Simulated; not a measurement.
**Run report: ThRh₂Si₂, geometry relaxation (part 1 of 2)**

- system: ThRh₂Si₂ (I4/mmm, 5 atoms in the cell)
- method: DFT PBE, scalar-relativistic, plane waves, PAW, no spin polarisation

Figures and captions count atoms from 1; the log counts them from 0 in places.

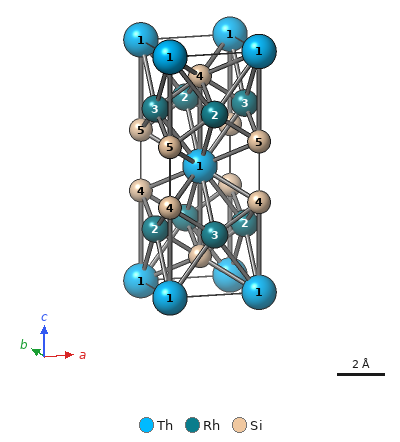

The structure as given in the input (ball-and-stick view of the cell 2 times as large as that of the calculation, set on its symmetry axes, seen slightly off an axis; atoms are numbered from 1 in the order of the input).

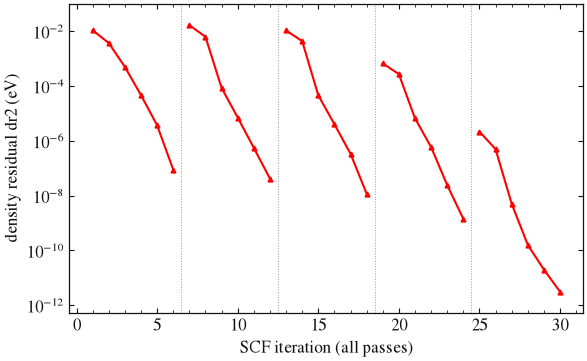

Convergence of the self-consistent field: density residual dr2 against the SCF iteration. The dotted lines part the SCF passes of the relaxation: geometry steps, rejected trials and re-solves on a re-selected basis. The 5 passes take 6 iterations each, 30 in all.

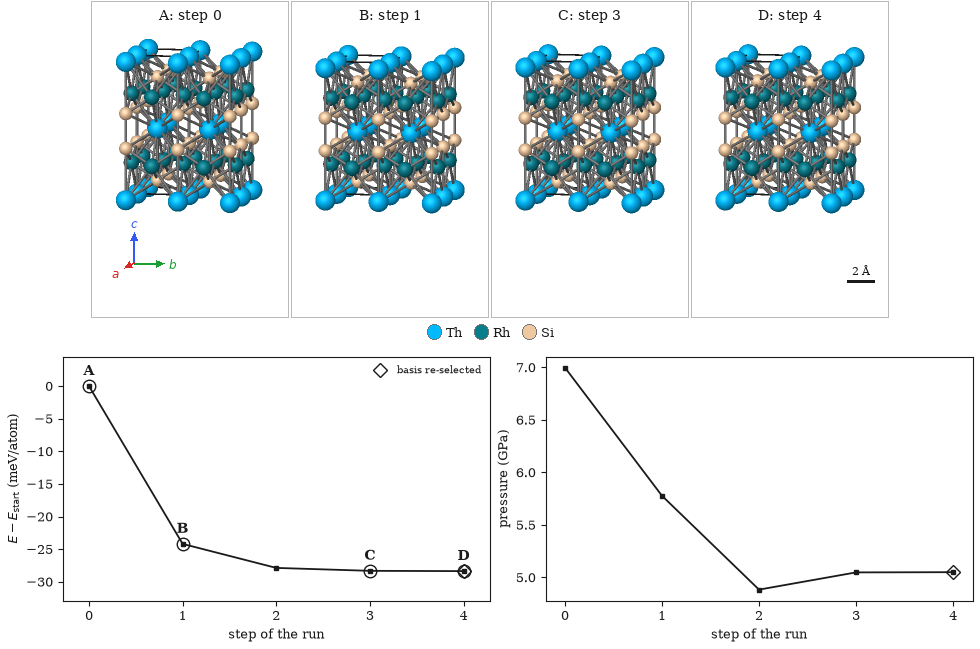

Frames of the relaxation (ball-and-stick view of the cell 2 times as large as that of the calculation, set on its symmetry axes, repeated 2 × 2 × 1, seen slightly off an axis) above the curves, on which the letters mark them (the first geometry is step 0 here and step 1 in the log).

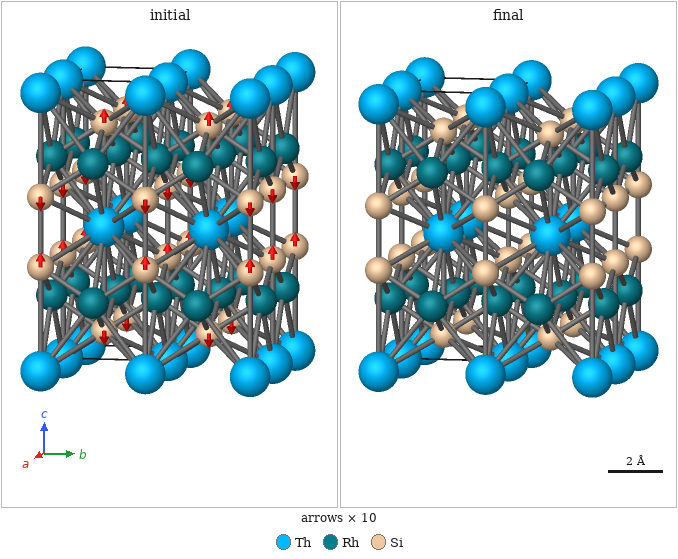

Before (left) and after (right) the relaxation, at one scale (ball-and-stick view of the cell 2 times as large as that of the calculation, set on its symmetry axes, repeated 2 × 2 × 1, seen slightly off an axis). The red arrows give the displacements (without the part carried along by the change of the cell), magnified 10 times. The largest moves relative to the cell, 0.055 Å, are those of Si4 and Si5. Th and Rh stay in place. The drawn cell changes at constant volume: a = b 3.999 → 4.080 Å (+2.0 %), c 10.473 → 10.064 Å (−3.9 %). Among the contacts that change: Si4–Si5 2.639 → 2.427 Å, Th1–Si4 3.917 → 3.819 Å, Th1–Rh2 3.294 → 3.239 Å, Rh2–Si4 2.384 → 2.420 Å. The space group stays I4/mmm (No. 139). The energy falls by 28.3 meV per atom in 3 geometry steps. The largest force component goes from 0.73 to 0.011 eV/Å. The pressure goes from 7.00 to 5.05 GPa. A last SCF at the same geometry on a re-selected plane-wave basis shifts the energy by next to nothing (0.0 meV per atom). (Atoms are counted from 1 in the order of the input.)

The input that produced these results follows, with the program's output.

**Input file**
```yaml
crystal:
  lattice:
    - [-1.9995863984, 1.9995863984, 5.2365406174]
    - [1.9995863984, -1.9995863984, 5.2365406174]
    - [1.9995863984, 1.9995863984, -5.2365406174]
  atoms:
    - { symbol: Th, position: [0.0, 0.0, 0.0] }
    - { symbol: Rh, position: [0.75, 0.25, 0.5] }
    - { symbol: Rh, position: [0.25, 0.75, 0.5] }
    - { symbol: Si, position: [0.374, 0.374, 0.0] }
    - { symbol: Si, position: [0.626, 0.626, 0.0] }
basis:
  ecutwfc: 420
  ecutrho_ratio: 4
kpoints:
  mp_grid: { grid: [8, 8, 8] }
hamiltonian:
  xc: pbe
scf:
  occupations: { method: gaussian, width: 0.05 }
output:
  forces: true
  stress: true
  eigenvalues: true
relax:
  f_tol: 0.015
  max_steps: 40
  cell: { stress_tol: 0.15, fix: [volume] }
```

Run as:
```bash
dft run input.yaml --threads 8 --pin off --max-ram 12288MiB --backend cpu --events-out ev --progress --plain --runs-dir out
```

**Log**
```
basis.fft_grid_basis auto: the FFT boxes are laid along the combinations [[1, 0, 1], [0, 1, 1], [0, 0, 1]] of the cell's own vectors, 3.999, 3.999 and 5.951 Å long. The dense box has 27×27×40 points. Along the cell's own vectors, as sized, it would have 40×40×40, 2.19 times as many. Of the 16 symmetry operations that the crystal satisfies within crystal.symmetry.tolerance (time reversal apart; of a slab, those that keep its plane) the dense box along the cell's own vectors carries 16, and the one as laid loses 12 of those. basis.fft_grid_basis: typed keeps the cell's own vectors: state it where this run's energies or levels are differenced outside the engine with another run's, or held beside a run that keeps those vectors.
Engine: dft, aarch64-unknown-linux-gnu
Pseudopotentials: kind: paw
Pseudopotential: Th, paw, valence charge 12, recommended cutoff 420 eV (normal), Th.paw
Pseudopotential: Rh, paw, valence charge 17, recommended cutoff 420 eV (normal), Rh.paw
Pseudopotential: Si, paw, valence charge 4, recommended cutoff 420 eV (normal), Si.paw
Functional definition: PBE
  parameter kappa = 0.804
  parameter beta = 0.06672455060314922
  exchange = pbe_x(kappa = kappa, mu = beta*pi^2/3)
  correlation = pbe_c(beta = beta)
Crystal: 5 atoms, lattice volume = 83.750 Å³
Basis set: ecut = 420 eV, 1637 PW (Γ), FFT grids on a1+a3, a2+a3, a3, exchange–correlation on 54×54×80 points (8 copies of the dense FFT grid, shifted against one another)
Bands: 33, of which v1, the nominal top of the filled ones, is band 27 counted from 1 (26 counted from 0)
Symmetry: 16 space group operations
Space group: I4/mmm (ITA 139), of the structure as read, at distance tolerance 4.4e-5 Å
k-points: 59 of 512
Non-local potential: Th, projectors of the file, l = 0: 3, l = 1: 2, l = 2: 2, l = 3: 3
Non-local potential: Rh, projectors of the file, l = 0: 3, l = 1: 2, l = 2: 2, l = 3: 1
Non-local potential: Si, projectors of the file, l = 0: 2, l = 1: 2, l = 2: 2
PAW form: soft (Blöchl's): semilocal exchange-correlation on the pseudo side does not see the compensation charge
PAW one-centre angular grid: Th, 590 points (default); XC on 64 Gauss nodes
PAW one-centre angular grid: Rh, 590 points (default); XC on 64 Gauss nodes
PAW one-centre angular grid: Si, 110 points (default); XC on 64 Gauss nodes
Initial density: superposition of atomic densities (neutral atoms: chi_scale 0, normalization atom), corrected by the library's trained network
Initial wavefunctions: pseudopotential atomic-orbital guess
Functional: x = pbe(κ = 0.804, μ = 0.2195149727645171), c = pbe(β = 0.06672455060314922)
SCF iter   1: F=—  HF=-27316.348038 eV  |F-HF|=—  |Δ(HF+E_count)|=         —  Δρ=4.13e-3  dr2=1.08e-2  ethr=1.77e-3  ⟨swp⟩=5.9  Hψ=7524  notcnv=0
preconditioner: auto → Kerker (q_TF=auto, 2.536 Å⁻¹)  [metal: Δε(μ)=0.012 eV  Ē_g=7.789 eV  σ=0.050 eV  W_gap=0.14  n_scr=32 (ndim 8)  ℏωp=24.3 eV  f_vac=0.000  D(μ)=2.48/eV (n_scr^D=14)]
SCF iter   2: F=—  HF=-27316.348138 eV  |F-HF|=—  |Δ(HF+E_count)|=   9.99e-5  Δρ=2.00e-3  dr2=3.69e-3  ethr=2.00e-5  ⟨swp⟩=2.2  Hψ=3302  notcnv=0  defer=2
SCF iter   3: F=—  HF=-27316.347426 eV  |F-HF|=—  |Δ(HF+E_count)|=   7.12e-4  Δρ=6.26e-4  dr2=4.99e-4  ethr=6.83e-6  ⟨swp⟩=2.0  Hψ=2728  notcnv=0  defer=3
SCF iter   4: F=—  HF=-27316.347290 eV  |F-HF|=—  |Δ(HF+E_count)|=   1.36e-4  Δρ=1.60e-4  dr2=4.63e-5  ethr=9.23e-7  ⟨swp⟩=2.0  Hψ=2694  notcnv=0  defer=3
SCF iter   5: F=—  HF=-27316.347256 eV  |F-HF|=—  |Δ(HF+E_count)|=   3.43e-5  Δρ=5.52e-5  dr2=3.68e-6  ethr=8.57e-8  ⟨swp⟩=2.0  Hψ=2737  notcnv=0  defer=3
SCF iter   6: F=-27316.347255 eV  HF=-27316.347255 eV  |F-HF|=5.41e-8  |Δ(HF+E_count)|=   2.64e-7  Δρ=9.76e-6  dr2=8.88e-8  ethr=1.85e-10  ⟨swp⟩=8.3  Hψ=9475  notcnv=0
SCF 1 converged in 6 iterations: F = -27316.347255 eV  dr2 = 8.88e-8
  greatest PAW one-centre occupation: 1.000 electrons in one spin orbital (limit 2), on the Rh atom at site 2 (counted from 0), in its partial waves of l = 0
relax step   1: F+E_penalty+E_count = -27316.34725518 eV  Δ(F+E_penalty+E_count) = +0.000e0 eV  max|allowed force component| = 7.253e-1 eV/Å  Δτ_max = 0.0000 Å  P = +6.998 GPa  Ω = 83.750 Å³  fix = [volume]  reactions: volume +6.998 GPa  (6 SCF iters, dr2 threshold 1.00e-7 eV, accepted)
Basis set: ecut = 420 eV, 1669 PW (Γ), FFT grids on a1+a3, a2+a3, a3, exchange–correlation on 54×54×80 points (8 copies of the dense FFT grid, shifted against one another)
Initial density: handed on by an earlier stage of this run
Initial wavefunctions: those handed on with the density
iter 1 solved again at ethr=3.09e-5 eV; its pass at ethr=3.10e-3 eV (dr2=1.67e-2 eV) is discarded
SCF iter   1: F=—  HF=-27316.473122 eV  |F-HF|=—  |Δ(HF+E_count)|=         —  Δρ=5.38e-3  dr2=1.66e-2  ethr=3.09e-5  ⟨swp⟩=1.8  Hψ=12189  notcnv=0
preconditioner: auto → Kerker (q_TF=auto, 2.536 Å⁻¹)  [metal: Δε(μ)=0.021 eV  Ē_g=7.833 eV  σ=0.050 eV  W_gap=0.22  n_scr=32 (ndim 8)  ℏωp=24.3 eV  f_vac=0.000  D(μ)=4.08/eV (n_scr^D=32)]
SCF iter   2: F=—  HF=-27316.470069 eV  |F-HF|=—  |Δ(HF+E_count)|=   3.05e-3  Δρ=3.01e-3  dr2=6.24e-3  ethr=3.07e-5  ⟨swp⟩=1.1  Hψ=1950  notcnv=0
SCF iter   3: F=—  HF=-27316.468225 eV  |F-HF|=—  |Δ(HF+E_count)|=   1.84e-3  Δρ=3.00e-4  dr2=8.52e-5  ethr=1.16e-5  ⟨swp⟩=2.0  Hψ=2813  notcnv=0
SCF iter   4: F=—  HF=-27316.468186 eV  |F-HF|=—  |Δ(HF+E_count)|=   3.88e-5  Δρ=1.10e-4  dr2=7.05e-6  ethr=1.58e-7  ⟨swp⟩=2.0  Hψ=2828  notcnv=0
SCF iter   5: F=—  HF=-27316.468187 eV  |F-HF|=—  |Δ(HF+E_count)|=   6.30e-7  Δρ=2.41e-5  dr2=5.53e-7  ethr=1.31e-8  ⟨swp⟩=2.2  Hψ=2683  notcnv=0
SCF iter   6: F=-27316.468187 eV  HF=-27316.468187 eV  |F-HF|=1.48e-8  |Δ(HF+E_count)|=   2.88e-8  Δρ=5.91e-6  dr2=4.17e-8  ethr=9.26e-10  ⟨swp⟩=5.7  Hψ=7855  notcnv=0
the search or the solves at the SCF's close seem to have found levels that the self-consistency loop had missed (the run counts 1). By its estimate they hold under 1e-12 electrons; where the run keeps them, the occupations were computed again with them
SCF 2 converged in 6 iterations: F = -27316.468187 eV  dr2 = 4.17e-8
relax step   2: F+E_penalty+E_count = -27316.46818689 eV  Δ(F+E_penalty+E_count) = -1.209e-1 eV  max|allowed force component| = 5.908e-1 eV/Å  Δτ_max = 0.0239 Å  P = +5.778 GPa  Ω = 83.750 Å³  energy of the carried Pulay correction = +8.185e-16 eV  fix = [volume]  reactions: volume +5.778 GPa  (6 SCF iters, dr2 threshold 5.00e-7 eV, accepted)
Basis set: ecut = 420 eV, 1677 PW (Γ), FFT grids on a1+a3, a2+a3, a3, exchange–correlation on 54×54×80 points (8 copies of the dense FFT grid, shifted against one another)
iter 1 solved again at ethr=1.92e-5 eV; its pass at ethr=3.10e-3 eV (dr2=1.04e-2 eV) is discarded
SCF iter   1: F=—  HF=-27316.489131 eV  |F-HF|=—  |Δ(HF+E_count)|=         —  Δρ=2.52e-3  dr2=1.06e-2  ethr=1.92e-5  ⟨swp⟩=2.1  Hψ=9462  notcnv=0
preconditioner: auto → Kerker (q_TF=auto, 2.536 Å⁻¹)  [metal: Δε(μ)=0.025 eV  Ē_g=7.794 eV  σ=0.050 eV  W_gap=0.27  n_scr=32 (ndim 8)  ℏωp=24.3 eV  f_vac=0.000  D(μ)=3.42/eV (n_scr^D=32)]
SCF iter   2: F=—  HF=-27316.487649 eV  |F-HF|=—  |Δ(HF+E_count)|=   1.48e-3  Δρ=1.48e-3  dr2=4.35e-3  ethr=1.92e-5  ⟨swp⟩=1.0  Hψ=1949  notcnv=0
SCF iter   3: F=—  HF=-27316.486594 eV  |F-HF|=—  |Δ(HF+E_count)|=   1.06e-3  Δρ=2.04e-4  dr2=4.56e-5  ethr=8.06e-6  ⟨swp⟩=2.0  Hψ=2822  notcnv=0
SCF iter   4: F=—  HF=-27316.486593 eV  |F-HF|=—  |Δ(HF+E_count)|=   1.16e-6  Δρ=7.26e-5  dr2=4.03e-6  ethr=8.44e-8  ⟨swp⟩=2.3  Hψ=2472  notcnv=0
iter 5 did not close the SCF: its close was put off for the readings that it lacked (scf_convergence_deferred on its scf_iter line)
SCF iter   5: F=-27316.486591 eV  HF=-27316.486592 eV  |F-HF|=2.38e-7  |Δ(HF+E_count)|=   9.02e-7  Δρ=1.45e-5  dr2=3.36e-7  ethr=7.47e-9  ⟨swp⟩=2.1  Hψ=2795  notcnv=0
SCF iter   6: F=-27316.486592 eV  HF=-27316.486592 eV  |F-HF|=5.52e-9  |Δ(HF+E_count)|=   6.01e-8  Δρ=4.10e-6  dr2=1.17e-8  ethr=6.22e-10  ⟨swp⟩=4.1  Hψ=7547  notcnv=0
SCF 3 converged in 6 iterations: F = -27316.486592 eV  dr2 = 1.17e-8
relax step   3: F+E_penalty+E_count = -27316.48659163 eV  Δ(F+E_penalty+E_count) = -1.840e-2 eV  max|allowed force component| = 1.756e-1 eV/Å  Δτ_max = 0.0423 Å  P = +4.884 GPa  Ω = 83.750 Å³  energy of the carried Pulay correction = +6.615e-16 eV  fix = [volume]  reactions: volume +4.884 GPa  (6 SCF iters, dr2 threshold 5.00e-7 eV, accepted)
Basis set: ecut = 420 eV, 1653 PW (Γ), FFT grids on a1+a3, a2+a3, a3, exchange–correlation on 54×54×80 points (8 copies of the dense FFT grid, shifted against one another)
iter 1 solved again at ethr=1.30e-6 eV; its pass at ethr=3.10e-3 eV (dr2=7.01e-4 eV) is discarded
```

Run time: the PBE fixed-volume relaxation behind this (5 atoms in its input) took 6 s of wall time on 8 threads of Arm Neoverse V2, with a peak memory of 0.59 GiB. The host was shared, so the time is rough. The program was a development build.
